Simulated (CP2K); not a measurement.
# PM6 run of BSnSiNH7F (SMILES N[SiH]([SnH3])BF)

What is the energy change on altering one bond length of BSnSiNH7F at PM6? The job is set up through an ASE script.

Program for the calculation: CP2K 2026.2.

2 further runs of the same task are left out: 1 that didn't finish, 1 set aside as unsound or not needed.

## (1) The system as given

The species is BSnSiNH7F (12 atoms), meant as a singlet with charge 0. SMILES: `N[SiH]([SnH3])BF`. The shape comes from a force field and isn't a relaxed structure. This is one conformer, not always the lowest.

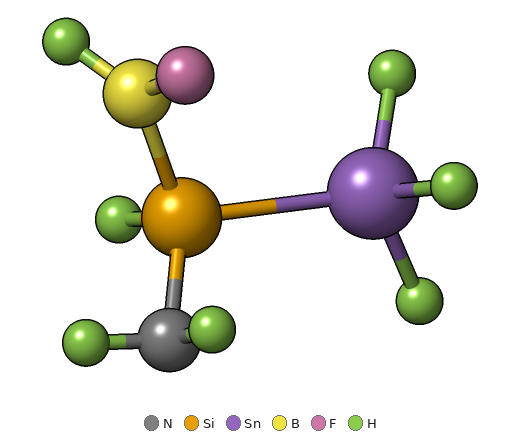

The structure, seen from a chosen angle (nitrogen grey, silicon amber, tin purple, boron yellow, fluorine pink, hydrogen green).

## (2) Energy and gradient at PM6

molecule.xyz

```xyz
12

N     -1.710100    -0.997000     0.083700
Si    -0.231400    -0.343000    -0.624500
Sn     1.577400    -0.570800     1.060200
B     -0.348700     1.541700    -1.102200
F     -0.747000     2.495300    -0.098800
H     -2.505500    -0.762300    -0.638600
H     -1.951500    -0.348700     0.901300
H      0.149700    -1.100900    -1.831100
H      1.202700     0.377300     2.539400
H      3.109600     0.028400     0.416400
H      1.781900    -2.258300     1.528900
H     -0.250100     1.883100    -2.200800
```

run.py

```python
import numpy as np
from ase.io import read
from ase.calculators.cp2k import CP2K

atoms = read("molecule.xyz")
atoms.set_cell([13.6, 12.8, 12.7])
atoms.center()
cp2k_input = """
&FORCE_EVAL
  METHOD QUICKSTEP
  &DFT
    ! Quickstep
    &QS
      METHOD PM6
      EPS_DEFAULT 1.0E-10
      &SE
        &COULOMB
          CUTOFF [angstrom] 50
          RC_RANGE [angstrom] 0
        &END COULOMB
        &EXCHANGE
          CUTOFF [angstrom] 50
          RC_RANGE [angstrom] 0
        &END EXCHANGE
      &END SE
    &END QS
    ! isolated system
    &POISSON
      PERIODIC NONE
      POISSON_SOLVER ANALYTIC
    &END POISSON
    &SCF
      SCF_GUESS ATOMIC
      EPS_SCF 1.0E-06
      MAX_SCF 30
      &OT
        MINIMIZER DIIS
        PRECONDITIONER FULL_ALL
      &END OT
      &OUTER_SCF
        EPS_SCF 1.0E-06
        MAX_SCF 8
      &END OUTER_SCF
    &END SCF
    &PRINT
      &MOMENTS
        PERIODIC F
        REFERENCE COM
        MAX_MOMENT 1
      &END MOMENTS
      &MO_CUBES
        NLUMO 1
        NHOMO -1
        WRITE_CUBE F
      &END MO_CUBES
      &HIRSHFELD OFF
      &END HIRSHFELD
    &END PRINT
  &END DFT
  ! structure
  &SUBSYS
  &END SUBSYS
&END FORCE_EVAL
"""
calculator = CP2K(command="cp2k.psmp -s", label="run", inp=cp2k_input, basis_set=None, basis_set_file=None, potential_file=None, pseudo_potential=None, xc=None, cutoff=None, max_scf=None, charge=None, uks=False,
            force_eval_method=None, print_level="LOW", poisson_solver=None, stress_tensor=False)
atoms.calc = calculator
print("E / eV:", round(atoms.get_potential_energy(), 6))
forces = atoms.get_forces()
print(np.array2string(forces, precision=5, suppress_small=True))
print("largest force / (eV/A): %.4f" % np.linalg.norm(forces, axis=1).max())
```

Command:

```
$ OMP_NUM_THREADS=1 python run.py
```

Standard output:

```text
E / eV: -948.731271
[[-1.78124  2.53774 -0.90937]
 [ 5.1867  -2.62294  4.35458]
 [-3.07754  0.83616 -2.53972]
 [-1.53685  2.62575  2.74958]
 [ 1.0078  -1.90474 -2.47004]
 [ 0.76623 -1.02649  1.21012]
 [-0.04483 -1.17803 -0.2946 ]
 [-0.17362  0.04875 -0.18672]
 [ 0.36094 -0.82266 -1.23258]
 [-0.90866 -0.39259  0.42687]
 [-0.07617  1.00384 -0.25672]
 [ 0.27726  0.89519 -0.85139]]
largest force / (eV/A): 7.2625
```

run.out:

```text
CP2K| version string:                                       CP2K version 2026.2
 CP2K| Input file name                                                   run.inp

 GLOBAL| Basis set file name                                           BASIS_SET
 GLOBAL| Potential file name                                           POTENTIAL
 GLOBAL| Coordinate file name                                      __STD_INPUT__
 GLOBAL| Method name                                                        CP2K
 GLOBAL| Project name                                                        run
 GLOBAL| Run type                                                   ENERGY_FORCE
 GLOBAL| FFT library                                                       FFTW3
 GLOBAL| Diagonalization library                                       ScaLAPACK
 GLOBAL| Global print level                                                  LOW
 GLOBAL| Total number of message passing processes                             1
 GLOBAL| Number of threads for this process                                    1
 GLOBAL| CPU model name                                                  UNKNOWN

 GENERATE|  Preliminary Number of Bonds generated:                             0
 GENERATE|  Achieved consistency in connectivity generation.

[... 6 lines left out ...]
 *** WARNING in qs_kind_types.F:2264 :: Information provided in the input ***
[... 8 lines left out ...]
 *** WARNING in qs_kind_types.F:2264 :: Information provided in the input ***
[... 86 lines left out ...]
  Heat of formation [kcal/mol]:                               -53.90397946689672
[... 22 lines left out ...]
  *** SCF run converged in     8 steps ***
[... 11 lines left out ...]
  outer SCF iter =    2 RMS gradient =   0.33E-06 energy =        -34.8652342112
[... 3 lines left out ...]
 SE_DIPOLE| Moment [a.u.]           0.14647018      -0.11517344       0.44816924
[... 3 lines left out ...]
 *** WARNING in qs_scf_post_se.F:140 :: Printing of MO cube files not ***
[... 28 lines left out ...]
 -------------------------------------------------------------------------------
```

It took 1.8 s on 1 thread of Arm Neoverse N1, shared host; peak memory 0.14 GiB.

## (3) The distorted shape

molecule.xyz

```xyz
12

N     -1.570686    -1.330783    -0.267514
Si    -0.091986    -0.676783    -0.975714
Sn     1.716814    -0.904583     0.708986
B     -0.209286     1.207917    -1.453414
F     -0.747000     2.495300    -0.098800
H     -2.366086    -1.096083    -0.989814
H     -1.812086    -0.682483     0.550086
H      0.289114    -1.434683    -2.182314
H      1.342114     0.043517     2.188186
H      3.249014    -0.305383     0.065186
H      1.921314    -2.592083     1.177686
H     -0.110686     1.549317    -2.552014
```

calc.py

```python
import numpy as np
from ase.io import read
from ase.calculators.cp2k import CP2K

atoms = read("molecule.xyz")
atoms.set_cell([13.6, 13.1, 12.7])
atoms.center()
cp2k_input = """
&FORCE_EVAL
  METHOD QUICKSTEP
  &DFT
    &QS
      METHOD PM6
      EPS_DEFAULT 1.0E-10
      &SE
        &COULOMB
          CUTOFF [angstrom] 50
          RC_RANGE [angstrom] 0
        &END COULOMB
        &EXCHANGE
          CUTOFF [angstrom] 50
          RC_RANGE [angstrom] 0
        &END EXCHANGE
      &END SE
    &END QS
    &POISSON
      PERIODIC NONE
      POISSON_SOLVER ANALYTIC
    &END POISSON
    # self-consistent field
    &SCF
      SCF_GUESS ATOMIC
      EPS_SCF 1.0E-06
      MAX_SCF 30
      &OT
        MINIMIZER DIIS
        PRECONDITIONER FULL_ALL
      &END OT
      &OUTER_SCF
        EPS_SCF 1.0E-06
        MAX_SCF 8
      &END OUTER_SCF
    &END SCF
    # extra output
    &PRINT
      &MOMENTS
        PERIODIC F
        REFERENCE COM
        MAX_MOMENT 1
      &END MOMENTS
      &MO_CUBES
        NLUMO 1
        NHOMO -1
        WRITE_CUBE F
      &END MO_CUBES
      &HIRSHFELD OFF
      &END HIRSHFELD
    &END PRINT
  &END DFT
  &SUBSYS
  &END SUBSYS
&END FORCE_EVAL
"""
calc = CP2K(command="cp2k.psmp -s", label="run", inp=cp2k_input, basis_set=None, basis_set_file=None, potential_file=None, pseudo_potential=None, xc=None, cutoff=None, max_scf=None, charge=None, uks=False,
            force_eval_method=None, print_level="LOW", poisson_solver=None, stress_tensor=False)
atoms.calc = calc
print("E / eV:", round(atoms.get_potential_energy(), 6))
forces = atoms.get_forces()
print(np.array2string(forces, precision=5, suppress_small=True))
print("largest force / (eV/A): %.4f" % np.linalg.norm(forces, axis=1).max())
```

Command:

```
$ OMP_NUM_THREADS=1 python calc.py
```

Standard output:

```text
E / eV: -945.926131
[[-1.63874  2.61947 -1.07809]
 [ 5.01599 -2.47291  4.90187]
 [-3.06241  0.8763  -2.55818]
 [-1.86148  3.6386   3.6956 ]
 [ 1.59012 -3.68702 -4.09562]
 [ 0.71868 -1.04715  1.22826]
 [-0.06304 -1.14928 -0.2332 ]
 [-0.21562  0.20214 -0.25038]
 [ 0.3443  -0.81312 -1.23886]
 [-0.90598 -0.39386  0.4182 ]
 [-0.09017  0.99158 -0.27534]
 [ 0.16834  1.23524 -0.51425]]
largest force / (eV/A): 7.4367
```

run.out:

```text
CP2K| version string:                                       CP2K version 2026.2
 CP2K| Input file name                                                   run.inp

 GLOBAL| Basis set file name                                           BASIS_SET
 GLOBAL| Potential file name                                           POTENTIAL
 GLOBAL| Coordinate file name                                      __STD_INPUT__
 GLOBAL| Method name                                                        CP2K
 GLOBAL| Project name                                                        run
 GLOBAL| Run type                                                   ENERGY_FORCE
 GLOBAL| FFT library                                                       FFTW3
 GLOBAL| Diagonalization library                                       ScaLAPACK
 GLOBAL| Global print level                                                  LOW
 GLOBAL| Total number of message passing processes                             1
 GLOBAL| Number of threads for this process                                    1
 GLOBAL| CPU model name                                                  UNKNOWN

 GENERATE|  Preliminary Number of Bonds generated:                             0
 GENERATE|  Achieved consistency in connectivity generation.

[... 6 lines left out ...]
 *** WARNING in qs_kind_types.F:2264 :: Information provided in the input ***
[... 8 lines left out ...]
 *** WARNING in qs_kind_types.F:2264 :: Information provided in the input ***
[... 86 lines left out ...]
  Heat of formation [kcal/mol]:                                10.78536174674391
[... 22 lines left out ...]
  *** SCF run converged in     8 steps ***
[... 11 lines left out ...]
  outer SCF iter =    2 RMS gradient =   0.63E-06 energy =        -34.7621471802
[... 3 lines left out ...]
 SE_DIPOLE| Moment [a.u.]          -0.18607297       0.80242918       1.09310142
[... 3 lines left out ...]
 *** WARNING in qs_scf_post_se.F:140 :: Printing of MO cube files not ***
[... 28 lines left out ...]
 -------------------------------------------------------------------------------
```

Wall time 1.7 s (1 thread of Arm Neoverse N1, shared host); peak memory 0.14 GiB.

## (4) Outcome

At PM6:

| quantity | value |
| --- | --- |
| first shape: total energy | -34.86523 Eh |
| first shape: dipole moment | 1.23 D |
| first shape: heat of formation | -53.9 kcal/mol |
| distorted shape: total energy | -34.76215 Eh |
| distorted shape: dipole moment | 3.48 D |
| distorted shape: heat of formation | 10.8 kcal/mol |
| energy change with the B4–F5 bond stretched from 1.440 to 1.945 Å | 2.805 eV |

In words: With the B4–F5 bond stretched from 1.440 to 1.945 Å the energy rises by 2.81 eV (65 kcal/mol). The first shape isn't relaxed at this level, so the change isn't measured from a minimum.
